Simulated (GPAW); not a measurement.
## Run report: NH₃ (charge +1), calculation of the molecule and its ions (part 1 of 2)

- system: NH₃, charge +1, multiplicity 2
- method: revPBE/real-space grid, UKS, scalar-relativistic datasets (GPAW 26.7.0)

The geometry comes from this level: GFN2-xTB.

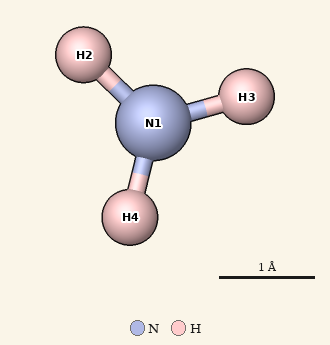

**Figure 1.** The structure (ball-and-stick view, seen on its broad side; atoms are numbered from 1 in the order of the input).

Results in brief

```json
{"quantity": "outcome", "value": "converged"}
{"quantity": "ionisation energy", "value": "23.91 eV"}
{"quantity": "hardware", "value": "1 thread of Intel Xeon @ 2.70GHz, 189 GiB of memory available, shared host"}
{"quantity": "wall time", "value": "2.5 min"}
{"quantity": "peak memory", "value": "1.1 GiB"}
```

Input file (run.py)
```python
import numpy as np
from ase import Atoms
from ase.units import Bohr
from gpaw import GPAW
from gpaw.utilities.adjust_cell import adjust_cell

positions_bohr = np.array(
              [[  0.000265,  -0.001550,  -0.000624],
               [  0.965083,  -0.451172,   1.623842],
               [ -1.881147,  -0.452627,  -0.169716],
               [  0.915799,   0.905330,  -1.453502]])
molecule = Atoms('NHHH', positions=positions_bohr * Bohr)
adjust_cell(molecule, 5.0, h=0.18)

energies = {}
for name, charge, unpaired in [('start', 1, 1), ('oxidised', 2, 0), ('reduced', 0, 2)]:
    molecule.set_initial_magnetic_moments([unpaired / len(molecule)] * len(molecule))
    gpaw_calc = GPAW(mode='fd',
                     xc='revPBE',
                     charge=charge,
                     maxiter=100,
                     occupations={'name': 'fermi-dirac', 'width': 0.02, 'fixmagmom': unpaired > 0},
                     symmetry='off',
                     h=0.18,
                     txt='-')
    molecule.calc = gpaw_calc
    energies[name] = molecule.get_potential_energy()
    print(f'{name:10} {energies[name]:12.5f} eV')

ip = energies['oxidised'] - energies['start']
print(f'Vertical IP             {ip:.3f} eV')
ea = energies['start'] - energies['reduced']
print(f'Vertical EA: {ea:.3f} eV')
```

Run as:
```bash
python run.py > run.log
```

Output
```
__  _  _
 | _ |_)|_||  |
 |__||  | ||/\| - 26.7.0

units:  Angstrom and eV
cores:  1
OpenMP: False

Versions:
  Python: 3.12.14
  ASE:    3.29.0
  Numpy:  2.5.5
  Scipy:  1.18.1
  Libxc:  7.0.0

Input parameters:
  mode=FD(),
  charge=1,
  h=0.18,
  maxiter=100,
  occupations=Occupations(name='fermi-dirac', width=0.02, fixmagmom=True),
  symmetry=Symmetry(point_group=False, time_reversal=False),
  xc=XC(name='revPBE')

Diagonalizing LCAO Hamiltonian
Converting LCAO to fd mode
        .---------------------------.
       /|                           |
      / |                           |
     /  |                           |
    /   |                           |
   /    |                           |
  /     |                           |
 *      |                           |
 |      |                           |
 |      |                           |
 |      |           H               |
 |      |       H  N                |
 |      |           H               |
 |      |                           |
 |      |                           |
 |      .---------------------------.
 |     /                           /
 |    /                           /
 |   /                           /
 |  /                           /
 | /                           /
 |/                           /
 *---------------------------*

Atoms  # Å, Bohr magnetons
|   | symbol |        x |        y |        z |    initial magnetic moments |
|---|--------|----------|----------|----------|-----------------------------|
| 0 |      N | 6.002520 | 5.279400 | 6.074600 | ( 0.0000,  0.0000,  0.2500) |
| 1 |      H | 6.513080 | 5.041470 | 6.934230 | ( 0.0000,  0.0000,  0.2500) |
| 2 |      H | 5.006920 | 5.040700 | 5.985120 | ( 0.0000,  0.0000,  0.2500) |
| 3 |      H | 6.487000 | 5.759300 | 5.305770 | ( 0.0000,  0.0000,  0.2500) |

Unit cell  # Å
| periodic |         x |         y |         z |   lengths |    angles |
|----------|-----------|-----------|-----------|-----------|-----------|
|       no | 11.520000 |  0.000000 |  0.000000 | 11.520000 | 90.000000 |
|       no |  0.000000 | 10.800000 |  0.000000 | 10.800000 | 90.000000 |
|       no |  0.000000 |  0.000000 | 12.240000 | 12.240000 | 90.000000 |

Number of symmetries: 1
Symmetry operations  # r_c * U_cc + t_c -> r_c
|   | kind |            matrix            |
|---|------|------------------------------|
| 0 |  E   |  1, 0, 0,  0, 1, 0,  0, 0, 1 |

BZ-sampling:
  Number of BZ points: 1
  Number of IBZ points: 1

  Monkhorst-Pack size: [1, 1, 1]
  Monkhorst-Pack shift: [0, 0, 0]

K-points  # in reciprocal-cell coordinates
|   |                                coordinates |     weight |
|---|--------------------------------------------|------------|
| 0 | (  0.00000000,   0.00000000,   0.00000000) | 1.00000000 |

Uniform wave function grid shape: (np.int64(63), np.int64(59), np.int64(67))
Spin-components: 2 (collinear spins)
Bands:           7
Projectors:      14
Spin-degeneracy: 1
Datatype:        float64

  Storage: CPU
  Wave functions: 27_892_368 bytes (27_892_368 per core)

Parallelization:
  kpt:    1
  domain: 1
  band:   1

Density:
  Valence electrons: 8.0
  Components: 2
  Grid points: [64 60 68]
  Charge: 1.0  # |e|

Potential:
  Grid points: [64 60 68]

species:
  N:
    name:    Nitrogen
    Z:       7.0
    valence: 5
    core:    2
    charge:  0.0  # [|e|]
    file:    N.revPBE.gz
    compensation charges:
      type: gauss
      rc: 0.18  # [Å]
      lmax: 2
    cutoffs:
      filter: 1.11  # [Å]
      core: 0.96  # [Å]
    projectors
    | kind |    occ | energy [eV] | rcut [Å] |
    |------|--------|-------------|----------|
    |   2s |  2.000 |     -18.619 |    0.603 |
    |   2p |  3.000 |      -7.035 |    0.529 |
    |    s |        |       8.592 |    0.603 |
    |    p |        |      20.177 |    0.529 |
    |    d |        |       0.000 |    0.577 |

    Using partial waves for N as LCAO basis

  H:
    name:    Hydrogen
    Z:       1.0
    valence: 1
    core:    0
    charge:  0.0  # [|e|]
    file:    H.revPBE.gz
    compensation charges:
      type: gauss
      rc: 0.15  # [Å]
      lmax: 2
    cutoffs:
      filter: 0.85  # [Å]
      core: 0.53  # [Å]
    projectors
    | kind |    occ | energy [eV] | rcut [Å] |
    |------|--------|-------------|----------|
    |   1s |  1.000 |      -6.547 |    0.476 |
    |    s |        |      20.664 |    0.476 |
    |    p |        |       0.000 |    0.476 |

    Using partial waves for H as LCAO basis

Reference energy: -1521.129167  # eV

eigensolver:
  PPCG
  Converge bands: occupied
  niter=2

density mixing:
  MSR1-Mixer
  Pratt-step length: 0.05
  Maximum mixing coefficient: 0.75
  Old densities: 10
  SVD Regularization: 0.005
  Good broyden scale: 1.0
  Trust region scale: 1.0
  Backstep threshold: 4.0
  History deletion threshold: 6.0
  Fourier metric: weight=20.0, sigma=0.015

occupation numbers:
  Fixed magnetic moment: 1.000
  Fermi-Dirac:
    width: 0.0200  # eV

FastPoissonSolver using
    Stencil: 6*3+1=19 point O(h^6) finite-difference Laplacian
    FFT axes: []
    FST axes: [np.int64(1), np.int64(0), np.int64(2)]

xc functional:
  name: revPBE with 2 nearest neighbor stencil
interpolation: tri-quintic # 5. degree polynomial

Initialization done in: 7.383 s

convergence criteria:
- Maximum [total energy] change in last 3 cyles: 0.0005 eV / valence electron
- Maximum integral of absolute [dens]ity change: 0.0001 electrons / valence electron
- Maximum integral of absolute [eigenst]ate change: 4e-08 eV^2 / valence electron
maximum number of iterations: 100

SCF iterations
|iter     |     time |      energy | eigst |  dens |  magmom |
|---------|----------|-------------|-------|-------|---------|
|iter:   1| 00:00:09 |  -12.004938 | +1.38 |       |  +0.9983|
|iter:   2| 00:00:12 |  -11.488727 | +0.04 | -0.33 |  +0.9983|
|iter:   3| 00:00:15 |   -9.016125 | +0.45 | -0.36 |  +0.9995|
|iter:   4| 00:00:18 |   -9.040916 | -0.18 | -0.94 |  +0.9998|
|iter:   5| 00:00:21 |   -9.063779 | -0.94 | -1.27 |  +1.0000|
|iter:   6| 00:00:24 |   -9.065672 | -1.73 | -1.92 |  +1.0000|
|iter:   7| 00:00:27 |   -9.066195c| -2.47 | -2.22 |  +1.0000|
|iter:   8| 00:00:30 |   -9.066249c| -3.06 | -2.86 |  +1.0000|
|iter:   9| 00:00:33 |   -9.066252c| -4.05 | -3.35 |  +1.0000|
|iter:  10| 00:00:36 |   -9.066252c| -4.73 | -4.12c|  +1.0000|
|iter:  11| 00:00:39 |   -9.066252c| -5.60 | -4.32c|  +1.0000|
|iter:  12| 00:00:42 |   -9.066252c| -6.47 | -4.70c|  +1.0000|
|iter:  13| 00:00:46 |   -9.066252c| -7.05 | -5.12c|  +1.0000|
|iter:  14| 00:00:48 |   -9.066252c| -7.71c| -5.39c|  +1.0000|

Converged in 14 steps
SCF loop duration: 41.219 s (2.944 s/step)
Energy contributions relative to reference atoms: (reference = -1521.129167)

Energy contributions:
  Kinetic:          10.223603
  Coulomb:         -11.543786
  Zero:              0.400718
  External:          0.000000
  Xc:               -8.146788
  Entropy:          -0.000000
  Spinorbit:         0.000000
  ----------------------------
  Free energy:      -9.066252
  Extrapolated:     -9.066252

dipole moment: (6.003426, 5.280094, 6.074919)  # |e|*Ang

Total magnetic moment: (0.000000, 0.000000, 1.000000)

Local magnetic moments
|        x |        y |         z |
|----------|----------|-----------|
| 0.000000 | 0.000000 |  0.382985 |  # N    0
| 0.000000 | 0.000000 | -0.009446 |  # H    1
| 0.000000 | 0.000000 | -0.009486 |  # H    2
| 0.000000 | 0.000000 | -0.009439 |  # H    3

Fermi levels: -16.252, -21.361
Eigenvalues  # (at kpt = [0.000, 0.000, 0.000])
| band index |      eig [eV] | occ [0-1] |      eig [eV] | occ [0-1] |
|------------|---------------|-----------|---------------|-----------|
|          0 |       -32.190 |     1.000 |       -30.825 |     1.000 |
|          1 |       -22.290 |     1.000 |       -21.883 |     1.000 |
|          2 |       -22.284 |     1.000 |       -21.881 |     1.000 |
|          3 |       -17.952 |     1.000 |       -14.412 |     0.000 |
|          4 |        -7.368 |     0.000 |        -7.005 |     0.000 |
|          5 |        -5.117 |     0.000 |        -4.985 |     0.000 |
|          6 |        -5.105 |     0.000 |        -4.974 |     0.000 |

Gap: 3.540 eV
Transition (v -> c):
  (s=0, k=0, n=3, [0.00, 0.00, 0.00]) -> (s=1, k=0, n=3, [0.00, 0.00, 0.00])
No difference between direct/indirect transitions
vacuum-level: 0.000  # V
start          -9.06625 eV
  __  _  _
 | _ |_)|_||  |
 |__||  | ||/\| - 26.7.0

units:  Angstrom and eV
cores:  1
OpenMP: False

Versions:
  Python: 3.12.14
  ASE:    3.29.0
  Numpy:  2.5.5
  Scipy:  1.18.1
  Libxc:  7.0.0

Input parameters:
  mode=FD(),
  charge=2,
  h=0.18,
  maxiter=100,
  occupations=Occupations(name='fermi-dirac', width=0.02, fixmagmom=False),
  symmetry=Symmetry(point_group=False, time_reversal=False),
  xc=XC(name='revPBE')

timing:  # [seconds]
  Total: 48.635  # ━━━━━━━━━━━━━━━━━━━━━━━━━━━━━━━━━━━━━━━━━━━━━━━━━━━━━━━━━━
  Init:   7.382  # ━━━━━━━━━
  SCF:   41.219  # ━━━━━━━━━━━━━━━━━━━━━━━━━━━━━━━━━━━━━━━━━━━━━━━━━

Max RSS: 872.883  # MiB

Diagonalizing LCAO Hamiltonian
Converting LCAO to fd mode
        .---------------------------.
       /|                           |
      / |                           |
     /  |                           |
    /   |                           |
   /    |                           |
  /     |                           |
 *      |                           |
 |      |                           |
 |      |                           |
 |      |           H               |
 |      |       H  N                |
 |      |           H               |
 |      |                           |
 |      |                           |
 |      .---------------------------.
 |     /                           /
 |    /                           /
 |   /                           /
 |  /                           /
 | /                           /
 |/                           /
 *---------------------------*

Atoms  # Å, Bohr magnetons
|   | symbol |        x |        y |        z |    initial magnetic moments |
|---|--------|----------|----------|----------|-----------------------------|
| 0 |      N | 6.002520 | 5.279400 | 6.074600 | ( 0.0000,  0.0000,  0.0000) |
| 1 |      H | 6.513080 | 5.041470 | 6.934230 | ( 0.0000,  0.0000,  0.0000) |
| 2 |      H | 5.006920 | 5.040700 | 5.985120 | ( 0.0000,  0.0000,  0.0000) |
| 3 |      H | 6.487000 | 5.759300 | 5.305770 | ( 0.0000,  0.0000,  0.0000) |

Unit cell  # Å
| periodic |         x |         y |         z |   lengths |    angles |
|----------|-----------|-----------|-----------|-----------|-----------|
|       no | 11.520000 |  0.000000 |  0.000000 | 11.520000 | 90.000000 |
|       no |  0.000000 | 10.800000 |  0.000000 | 10.800000 | 90.000000 |
|       no |  0.000000 |  0.000000 | 12.240000 | 12.240000 | 90.000000 |
```
